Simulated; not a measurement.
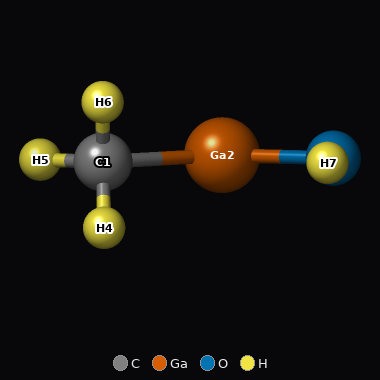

The system is CH₄GaO, SMILES [CH3][Ga][OH], spin multiplicity 2; the picture shows the reference structure. Coordinates scanned: (1) dihedral C1–Ga2–O3–H7; (2) dihedral H4–C1–Ga2–O3. Nothing is relaxed (all other coordinates rigid). The grid has 12 × 13 points. Points are written as (first, second). All energies are given in cm⁻¹ relative to the relaxed molecule at the same level. All numbers below come from UKS PBE0-D4/def2-TZVP.

Its coordinates:

```xyz
7

C    -0.8265    0.5517   -0.2494
Ga    1.0587    0.0600   -0.7384
O     1.9195   -1.1225    0.3198
H    -1.4256   -0.3623   -0.2468
H    -1.2502    1.2685   -0.9503
H    -0.8154    0.9792    0.7563
H     1.4008   -1.4426    1.0631
```

Range: dihedral C1–Ga2–O3–H7 from −180 to 150°; dihedral H4–C1–Ga2–O3 from −149 to 31°.

What will the energy surface look like?

Answer. The lowest grid point is at (−180°, −14°), −763 cm⁻¹ from the relaxed molecule at the same level. The same energy is found at (−180°, −104°). Some other grid points that lie below all their computed neighbours, which need not make them true minima: (0°, −59°) (763 cm⁻¹ higher). The highest grid point, (90°, 16°), lies 1638 cm⁻¹ above the lowest.

| dihedral H4–C1–Ga2–O3 ↓, dihedral C1–Ga2–O3–H7 → | −180 | −150 | −120 | −90 | −60 | −30 | 0 | 30 | 60 | 90 | 120 | 150 |
| --- | --- | --- | --- | --- | --- | --- | --- | --- | --- | --- | --- | --- |
| 31 | −728 | −396 | 352 | 873 | 759 | 313 | 75 | 286 | 734 | 874 | 376 | −377 |
| 16 | −744 | −412 | 342 | 869 | 757 | 311 | 75 | 285 | 734 | 875 | 374 | −386 |
| 1 | −757 | −430 | 324 | 854 | 744 | 299 | 65 | 276 | 724 | 868 | 368 | −393 |
| −14 | −763 | −442 | 306 | 832 | 722 | 278 | 47 | 260 | 707 | 852 | 358 | −398 |
| −29 | −763 | −445 | 293 | 810 | 696 | 253 | 25 | 241 | 686 | 830 | 342 | −404 |
| −44 | −760 | −438 | 292 | 796 | 675 | 232 | 7 | 226 | 670 | 808 | 321 | −414 |
| −59 | −758 | −426 | 302 | 795 | 665 | 222 | 0 | 222 | 665 | 795 | 303 | −426 |
| −74 | −759 | −414 | 321 | 808 | 670 | 226 | 7 | 232 | 675 | 796 | 292 | −438 |
| −89 | −762 | −404 | 342 | 829 | 686 | 241 | 25 | 253 | 696 | 810 | 293 | −444 |
| −104 | −763 | −398 | 358 | 851 | 707 | 260 | 47 | 278 | 722 | 832 | 306 | −442 |
| −119 | −757 | −393 | 368 | 868 | 724 | 276 | 65 | 299 | 744 | 854 | 324 | −430 |
| −134 | −744 | −386 | 374 | 875 | 734 | 285 | 75 | 311 | 757 | 869 | 342 | −412 |
| −149 | −729 | −377 | 376 | 874 | 734 | 286 | 75 | 313 | 759 | 873 | 352 | −397 |

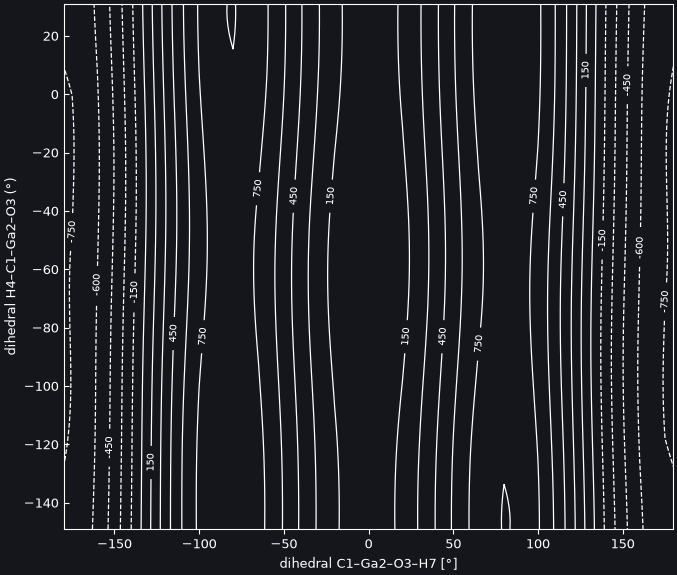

Drawn: contour lines labelled in cm⁻¹. Between grid points the surface is interpolated.

Each point was launched as `dft run input.yaml --threads 1 --pin off --max-ram 2560MiB --backend cpu --events-out ev --progress --plain --runs-dir out`. The whole map (156 points run) took 38 min on 1 thread of Arm Neoverse N1 (shared host).
